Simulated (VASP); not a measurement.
# Density of states by layer: Tc(0001)

A slab of 8 layers with Tc(0001) faces, relaxed. A PBEsol calculation by VASP (a plane-wave cutoff of 320 eV and 15 × 15 × 1 k-points). The curves give the density of states an atom of a layer. Energies come in steps of 0.2 eV.

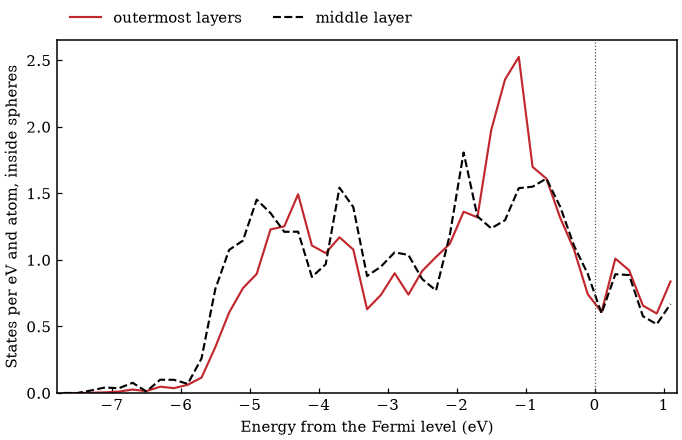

On average between −6 and −4 eV the outermost layers have 0.79 states per eV and atom, the middle layer 0.94.

Measured cost: 34 s on 4 MPI ranks of Intel Xeon 6975P-C (Granite Rapids), shared host (VASP, SCF, PBEsol, Tc, 8 atoms, k-mesh 15×15×1, cutoff 320 eV).
